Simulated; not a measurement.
## Phonon calculation, with input and output: C2H9NSi2

The run: phonon calculation of C2H9NSi2. Method and program: RKS PBE0-D4/STO-3G.

It belongs to a series of runs on one base structure; here: vibrations at the highest image of the band.

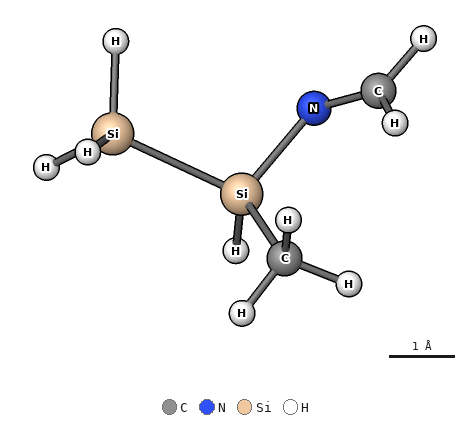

The structure (ball-and-stick view, seen at a tilt). Bond lengths as drawn: C–H 1.09 to 1.11 Å, C–N 1.29 Å, C–Si 1.87 Å, H–Si 1.44 to 1.45 Å, N–Si 1.82 Å and Si–Si 2.25 Å.

**Key numbers**

```json
{"quantity": "outcome", "value": "converged"}
{"quantity": "total energy", "value": "−19228.0102 eV"}
{"quantity": "mean-field energy", "value": "−19227.7268 eV"}
{"quantity": "largest force (length of the vector)", "value": "0.013 eV/Å"}
{"quantity": "hardware", "value": "1 thread of Intel Xeon (Granite Rapids), 128 GiB of memory available, shared host"}
{"quantity": "wall time", "value": "1.7 min"}
{"quantity": "peak memory", "value": "0.13 GiB"}
```

**The input**
```yaml
crystal:
  periodic: [false, false, false]
  atoms:
    - { symbol: C, position_ang: [-1.714887, -0.525717, 1.521666] }
    - { symbol: "N", position_ang: [-1.316607, -1.115148, 0.441339] }
    - { symbol: Si, position_ang: [-0.24521, -0.158452, -0.674086] }
    - { symbol: C, position_ang: [-0.156055, 1.661321, -0.231591] }
    - { symbol: Si, position_ang: [1.786244, -1.135241, -0.672306] }
    - { symbol: H, position_ang: [-1.485224, 0.511604, 1.841966] }
    - { symbol: H, position_ang: [-2.360236, -1.077284, 2.23064] }
    - { symbol: H, position_ang: [-0.873628, -0.275488, -1.972004] }
    - { symbol: H, position_ang: [-1.152862, 2.109111, -0.174461] }
    - { symbol: H, position_ang: [0.344133, 1.828593, 0.726754] }
    - { symbol: H, position_ang: [0.407094, 2.204887, -0.996671] }
    - { symbol: H, position_ang: [1.82275, -2.254432, 0.23761] }
    - { symbol: H, position_ang: [2.798105, -0.191637, -0.26045] }
    - { symbol: H, position_ang: [2.133482, -1.611416, -1.989505] }
basis:
  gaussian: { orbitals: STO-3G }
hamiltonian:
  xc: pbe0
  dispersion: d4
phonons: {}
```

Command:
```bash
dft run input.yaml --threads 1 --pin off --max-ram 2048MiB --backend cpu --events-out ev --progress --plain --runs-dir out
```

**Log**
```
Engine: dft, x86_64-unknown-linux-gnu
Functional definition: PBE0
  parameter a = 0.25
  parameter kappa = 0.804
  parameter beta = 0.06672455060314922
  exchange = (1 - a)*pbe_x(kappa = kappa, mu = beta*pi^2/3) + a*exact_x
  correlation = pbe_c(beta = beta)
581 factors; integrals over basis functions are off by at most 1.5e-5 eV
mean field evaluation 1: about -19225.4331 eV, gradient 2.7e1 eV
mean field evaluation 2: about -19222.7410 eV, gradient 4.3e1 eV
mean field evaluation 4: about -19227.7889 eV, gradient 9.3e-1 eV
mean field evaluation 8: about -19227.7267 eV, gradient 1.0e-2 eV
mean field -19227.72674843 eV, -706.6059249836 hartree, gradient 2.3e-5 eV, S^2 0.000000; 0 other end points of the search recorded, 0 dependent functions left out
the calculation of the forces begins
reference -19227.72676817 eV, -706.6059257089 hartree; 28, 28 occupied and 14, 14 virtual orbitals, 581 factors
these checks for a lower state are left out or cut short: stability, starts, cluster_reference, orbital_swaps, neighbouring_geometries, increment
581 factors; integrals over basis functions are off by at most 1.5e-5 eV
mean field evaluation 16: about -19227.7266 eV, gradient 1.0e-1 eV
mean field -19227.72661767 eV, -706.6059201783 hartree, gradient 2.3e-6 eV, S^2 0.000000; 0 other end points of the search recorded, 0 dependent functions left out
[... from here on the field's lines of each further geometry are left out, up to the last ...]
the calculation of the forces begins
reference -19227.72668469 eV, -706.6059226412 hartree; 28, 28 occupied and 14, 14 virtual orbitals, 581 factors
these checks for a lower state are left out or cut short: stability, starts, cluster_reference, orbital_swaps, neighbouring_geometries, increment
581 factors; integrals over basis functions are off by at most 1.5e-5 eV
mean field -19227.72669158 eV, -706.6059228942 hartree, gradient 5.1e-6 eV, S^2 0.000000; 0 other end points of the search recorded, 0 dependent functions left out
the calculation of the forces begins
reference -19227.72671132 eV, -706.6059236196 hartree; 28, 28 occupied and 14, 14 virtual orbitals, 581 factors
WARN: phonons: modes at or below zero, which the zero-point energy, F, S and C_V leave out: 1, the lowest at -71.37 cm⁻¹. A minimum has none, and a first-order saddle one
Total energy: -19228.01024686 eV, -706.6163433586 hartree
Atom 0 at    -1.714887    -0.525717     1.521666 Å, force     0.006156     0.007590    -0.007950 eV/Å
Atom 1 at    -1.316607    -1.115148     0.441339 Å, force    -0.001323    -0.005411     0.003249 eV/Å
Atom 2 at    -0.245210    -0.158452    -0.674086 Å, force    -0.003789    -0.002826     0.000796 eV/Å
Atom 3 at    -0.156055     1.661321    -0.231591 Å, force    -0.000296     0.001086    -0.002633 eV/Å
Atom 4 at     1.786244    -1.135241    -0.672306 Å, force     0.002229     0.001478     0.002229 eV/Å
Atom 5 at    -1.485224     0.511604     1.841966 Å, force    -0.003946     0.000064     0.006133 eV/Å
Atom 6 at    -2.360236    -1.077284     2.230640 Å, force    -0.000703    -0.000153    -0.001529 eV/Å
Atom 7 at    -0.873628    -0.275488    -1.972004 Å, force    -0.000218    -0.000701     0.001357 eV/Å
Atom 8 at    -1.152862     2.109111    -0.174461 Å, force     0.000226    -0.000634    -0.000551 eV/Å
Atom 9 at     0.344133     1.828593     0.726754 Å, force    -0.000945    -0.000135     0.001258 eV/Å
Atom 10 at     0.407094     2.204887    -0.996671 Å, force     0.002162     0.000335     0.002374 eV/Å
Atom 11 at     1.822750    -2.254432     0.237610 Å, force     0.000429     0.000186    -0.000869 eV/Å
Atom 12 at     2.798105    -0.191637    -0.260450 Å, force     0.000164    -0.000100    -0.000155 eV/Å
Atom 13 at     2.133482    -1.611416    -1.989505 Å, force    -0.000147    -0.000778    -0.003709 eV/Å
Dipole moment:     0.151526     0.319839     0.008100 e Å
Vibrations: -71.37 70.18 155.49 169.06 206.03 227.11 403.04 537.58 602.95 624.60 694.08 717.33 800.35 864.75 899.45 977.22 1039.58 1070.26 1090.12 1128.56 1132.28 1270.59 1524.62 1629.19 1708.76 1710.26 1828.96 2678.42 2689.06 2731.27 2734.79 3295.64 3363.02 3441.27 3535.50 3540.27 cm⁻¹, zero-point energy 3.167278 eV
```

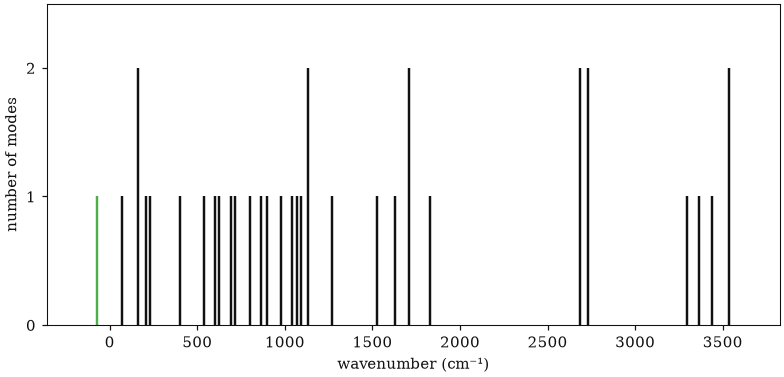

Harmonic vibrational wavenumbers from the force constants; neighbouring modes closer than 16 cm⁻¹ are counted in one stick, and imaginary ones are drawn at negative wavenumbers. 36 modes from 71i to 3540 cm⁻¹, 1 imaginary beyond 8i (71i cm⁻¹): not a clean minimum; so soft a mode can be a shallow saddle, an incomplete relaxation or noise of the force constants.
